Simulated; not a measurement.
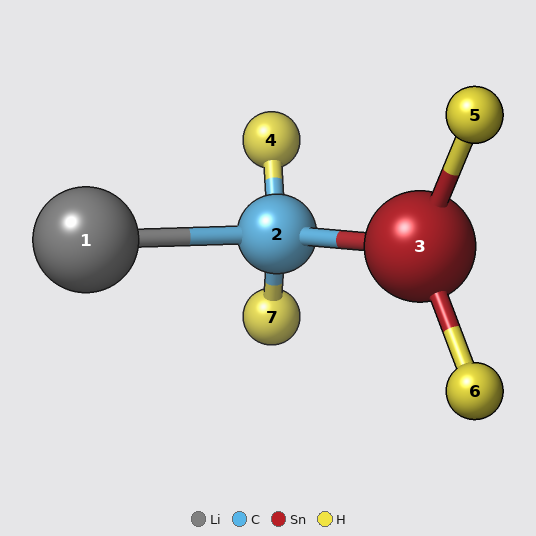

The atoms are numbered. Charge +1, singlet. The geometry was computed by an optimisation with PBE0-D4/def2-TZVP. No frequency run is at hand to confirm it as a minimum.

> How are the neighbours of atom 3 arranged?

Sn3 has 3 neighbours (C2 at 2.00, H5 at 1.69, H6 at 1.69 Å); the arrangement is trigonal planar.

> How are the neighbours of atom 2 arranged?

C2 has 4 neighbours (Li1 at 2.06, Sn3 at 2.00, H4 at 1.09, H7 at 1.09 Å); the arrangement is tetrahedral.

Time and hardware: the PBE0-D4/def2-TZVP run behind this (7 atoms in its input) took 13 s (wall time) on 2 threads of Arm Neoverse V1. The host was shared with other jobs. The program was a development build.
